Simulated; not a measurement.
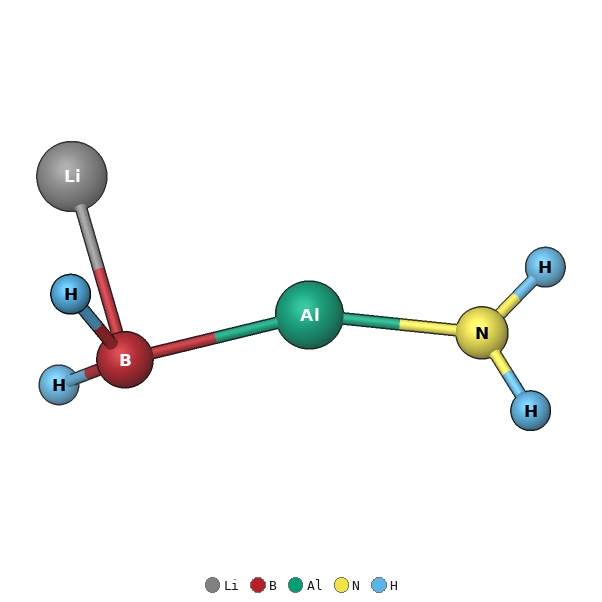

The geometry was computed by an optimisation with PBE0-D4/def2-TZVP. No frequency run is at hand to confirm it as a minimum. Properties computed with RHF-CCSD(T), frozen core/def2-TZVPP.

Computed properties:

The species is AlBH₄LiN.
- T1 diagnostic: 0.021

Time and hardware: the CCSD(T)/def2-TZVPP run behind this (8 atoms in its input) took 26 s of wall time on 2 threads of Arm Neoverse V2. The host was shared with other jobs. The program was a development build.
